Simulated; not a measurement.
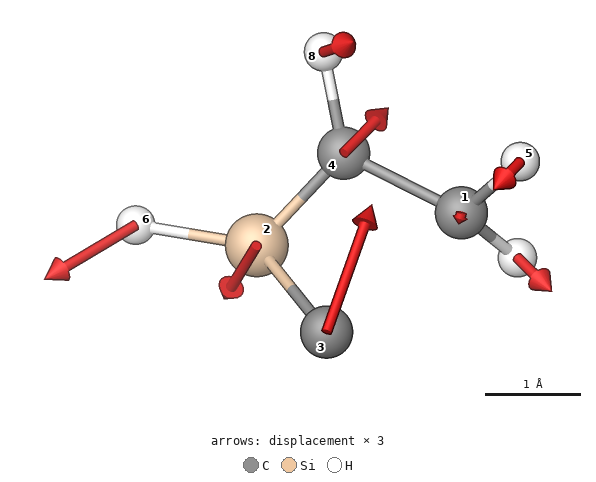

A relaxation of C$_{3}$H$_{4}$Si. The starting structure is drawn; red arrows show the displacements, magnified 3 times. The two geometries are superimposed by the best rigid fit.

Style: ball-and-stick. Shown at a tilt.

It is one of the separated reactants of a reaction.

Computed with an electronic-structure code, RKS PBE-D4/def2-SVP. Set-up: force threshold 0.03 eV/Å; at most 250 steps.

Describe the change and its energy.

The atom that moves furthest after the best rigid fit is a C atom (0.52 Å). Largest moves by element: C 0.52 Å, H 0.41 Å, Si 0.36 Å. Near-neighbour distances that change, for instance: C–C 1.984 → 1.518 Å, C–Si 1.374 → 1.833 Å, H–Si 1.420 → 1.504 Å, C–C 1.467 → 1.494 Å. New bonds form, among them: C–C (1.98 → 1.52 Å). Among the angles between lasting bonds that change: C–Si–C 84.2° → 63.1°, C–C–Si 109.8° → 99.6°, C–Si–H 139.0° → 130.8°. Over 8 accepted moves (9 points after the start) the energy falls by 132.3 kcal/mol. The largest force component goes from 21 to 0.021 eV/Å. The line search rejected the trial step at point 6 of the run.

Run time: the run behind this (8 atoms in its input) took 14 s on 2 threads of Arm Neoverse V1. The command was `dft run in.yaml --threads 2 --pin off --events-out ev --progress --plain --max-ram 4352MiB`. The host was shared, and the program was a development build.
